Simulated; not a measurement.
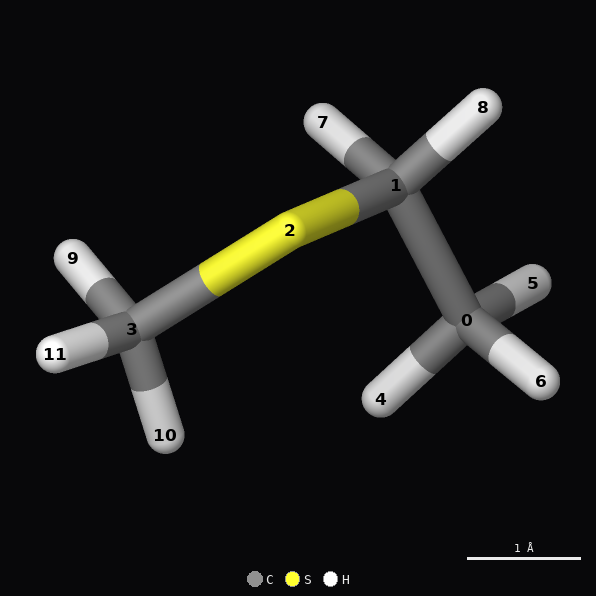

Starting geometry of the run. Atoms are numbered from 0, in the order of the input.

The calculation was set up as follows.

```yaml
crystal:
  periodic: [false, false, false]
  atoms:
    - {symbol: C, position_ang: [-0.708802, 1.334814, 0.197204]}
    - {symbol: C, position_ang: [-0.429883, 0.086573, 1.010772]}
    - {symbol: S, position_ang: [1.197611, -0.646037, 0.741789]}
    - {symbol: C, position_ang: [1.014578, -1.252792, -0.939319]}
    - {symbol: H, position_ang: [-0.701854, 1.124887, -0.874285]}
    - {symbol: H, position_ang: [-1.693086, 1.742437, 0.445488]}
    - {symbol: H, position_ang: [0.041981, 2.102031, 0.394684]}
    - {symbol: H, position_ang: [-1.189580, -0.680599, 0.833032]}
    - {symbol: H, position_ang: [-0.451685, 0.312019, 2.080025]}
    - {symbol: H, position_ang: [0.174109, -1.945991, -1.016393]}
    - {symbol: H, position_ang: [0.891779, -0.441492, -1.657831]}
    - {symbol: H, position_ang: [1.931829, -1.790749, -1.181065]}
basis:
  gaussian: {orbitals: "6-31G*"}
hamiltonian: {xc: {name: revPBE}, dispersion: d4}
md: {timestep: 1 fs, n_steps: 30, ensemble: nve, temperature: 300, initial_velocities: maxwell_boltzmann, seed: 161}
```

Command:

```sh
dft run in.yaml --threads 4 --pin off --events-out ev --progress --plain --max-ram 10444MiB
```

What the program printed (its end):

```
mean field -14073.32486076 eV, -517.1851493909 hartree, gradient 2.4e-5 eV, S^2 0.000000; 1 other end points of the search recorded, 0 dependent functions left out
the calculation of the forces begins
reference -14073.32489052 eV, -517.1851504843 hartree; 21, 21 occupied and 59, 59 virtual orbitals, 1071 factors
md step    30: t =    30.00 fs  T =   130.2 K  F+E_penalty+E_count = -14074.05678514 eV  E_kin = 0.168354 eV  conserved = -14073.88843154 eV  (28 SCF iters, 3 dispersion substeps)
Total energy: -14074.05681490 eV, -517.2120482091 hartree
Atom 0 at    -0.713166     1.297650     0.157272 Å, force     0.490274     0.435192    -0.159050 eV/Å
Atom 1 at    -0.452635     0.185895     1.147186 Å, force    -0.073013    -1.338486    -0.295760 eV/Å
Atom 2 at     1.159090    -0.686568     0.749532 Å, force     0.080294    -0.016560     0.122157 eV/Å
Atom 3 at     1.097888    -1.231355    -1.057316 Å, force     0.097167     1.044702     2.100607 eV/Å
Atom 4 at    -0.886785     0.844622    -0.821454 Å, force    -0.012813     0.014537    -0.431840 eV/Å
Atom 5 at    -1.588860     1.918473     0.365784 Å, force    -0.330768     0.105425     0.337743 eV/Å
Atom 6 at     0.178412     1.962186     0.084105 Å, force    -0.313444    -0.175216    -0.013862 eV/Å
Atom 7 at    -1.279885    -0.575451     1.181519 Å, force     0.358767     0.454286    -0.153691 eV/Å
Atom 8 at    -0.292703     0.492516     2.186373 Å, force     0.087443     0.336972     0.165718 eV/Å
Atom 9 at     0.481701    -2.104757    -1.097487 Å, force    -0.634671    -0.728848    -0.580759 eV/Å
Atom 10 at     0.804301    -0.377459    -1.647301 Å, force    -0.386459     0.233322    -0.685231 eV/Å
Atom 11 at     2.142905    -1.444549    -1.217780 Å, force     0.637223    -0.365327    -0.406032 eV/Å
Dipole moment:    -0.282549     0.074308    -0.251122 e Å
```

The calculation finished and met its thresholds.

A run of the calculation behind this (12 atoms in its input) needed 22 s of wall time on 4 threads of Intel Xeon Platinum 8175M. The host was shared, so the time is rough. The program was a development build.
